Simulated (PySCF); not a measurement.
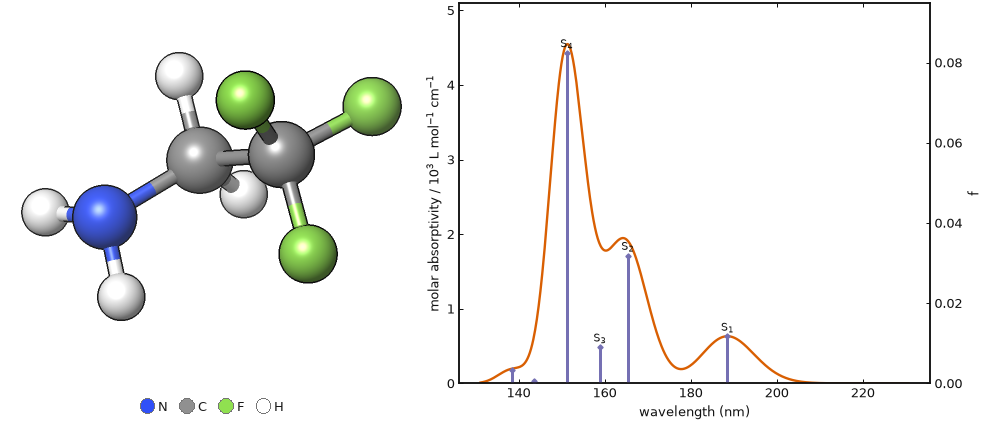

Computed absorption of C₂H₄F₃N (2,2,2-trifluoroethylamine), SMILES NCC(F)(F)F. Vertical TDDFT excitations, B3LYP/def2-SVPD (IEF-PCM chloroform) with PySCF, at a PBE0-D3(BJ)/def2-SVP geometry (no frequency check). Only the first 6 singlet excitations are included; each is broadened by a Gaussian of 1/e half-width 0.30 eV. Sticks give oscillator strengths (right axis).

Where is the lowest singlet, and is it bright?

S1 lies at 6.58 eV (189 nm) with f = 0.012, mainly HOMO → LUMO (94 %); it is weak.

Where is the maximum of the broadened curve, and how high is it?

At about 8.2 eV (151 nm), with ε near 4500 L mol⁻¹ cm⁻¹.

Does any vertical transition fall in the visible?

No singlet lies below 3.1 eV (beyond 400 nm), so at this level no vertical transition falls in the visible.

Note: states above the negative HOMO energy depend on the basis; core orbitals are frozen in the response.

Cost: the TDDFT B3LYP/def2-SVPD run behind this (10 atoms in its input) needed 26 s (wall time) on one thread of AMD EPYC 7571, with a peak memory of 0.77 GiB. The host was shared with other jobs, which can slow a run.
